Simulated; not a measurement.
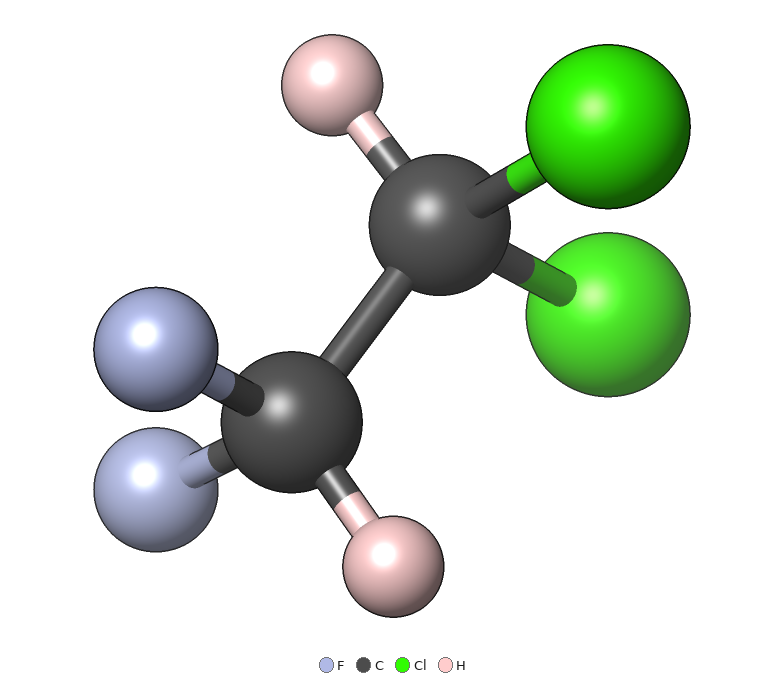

The structure as it stands in the input.

Input file:

```yaml
crystal:
  periodic: [false, false, false]
  atoms:
    - {symbol: F, position_ang: [0.408233, -1.137637, 1.314555]}
    - {symbol: C, position_ang: [0.672884, -0.311415, 0.282298]}
    - {symbol: F, position_ang: [1.286894, -1.039984, -0.671847]}
    - {symbol: C, position_ang: [-0.639680, 0.230668, -0.271590]}
    - {symbol: Cl, position_ang: [-0.309882, 1.248264, -1.670125]}
    - {symbol: Cl, position_ang: [-1.486870, 1.117763, 0.991552]}
    - {symbol: H, position_ang: [1.340913, 0.487393, 0.617063]}
    - {symbol: H, position_ang: [-1.272502, -0.595061, -0.591906]}
basis:
  gaussian: {orbitals: def2-SVP}
hamiltonian: {xc: {name: revPBE}, dispersion: d3bjatm}
md: {timestep: 0.5 fs, n_steps: 20, ensemble: nve, temperature: 1500, initial_velocities: maxwell_boltzmann, seed: 209}
```

It was started with:

```sh
dft run in.yaml --threads 4 --pin off --events-out ev --progress --plain --max-ram 10444MiB
```

Output (its end):

```
mean field -32564.10394934 eV, -1196.7087473959 hartree, gradient 2.0e-5 eV, S^2 0.000000; 1 other end points of the search recorded, 0 dependent functions left out
the calculation of the forces begins
reference -32564.10397879 eV, -1196.7087484782 hartree; 33, 33 occupied and 69, 69 virtual orbitals, 1118 factors
md step    20: t =    10.00 fs  T =   842.6 K  F+E_penalty+E_count = -32564.61656963 eV  E_kin = 0.653495 eV  conserved = -32563.96307431 eV  (29 SCF iters, 3 dispersion substeps)
Total energy: -32564.61659908 eV, -1196.7275869263 hartree
Atom 0 at     0.368214    -1.041401     1.254294 Å, force    -0.845101    -1.753959     3.311296 eV/Å
Atom 1 at     0.642323    -0.232107     0.274465 Å, force     1.934093    -0.377660    -0.651680 eV/Å
Atom 2 at     1.286274    -1.122475    -0.601939 Å, force     0.357947     1.587542    -0.509018 eV/Å
Atom 3 at    -0.671006     0.200663    -0.308669 Å, force     1.157782     1.858700    -0.298526 eV/Å
Atom 4 at    -0.312260     1.278034    -1.683703 Å, force    -0.173158     0.238520    -0.510290 eV/Å
Atom 5 at    -1.441164     1.060749     1.013841 Å, force    -1.075380     0.471342     0.406612 eV/Å
Atom 6 at     1.271778     0.641652     0.741450 Å, force    -0.444249    -0.975315    -1.474206 eV/Å
Atom 7 at    -1.223780    -0.637726    -0.669329 Å, force    -0.911935    -1.049171    -0.274187 eV/Å
Dipole moment:    -0.081715     0.065781     0.045899 e Å
```

The calculation finished and met its thresholds.

Run time: the calculation behind this (8 atoms in its input) took 22 s of wall time on 4 threads of Arm Neoverse V1. The host was shared with other jobs. The program was a development build.
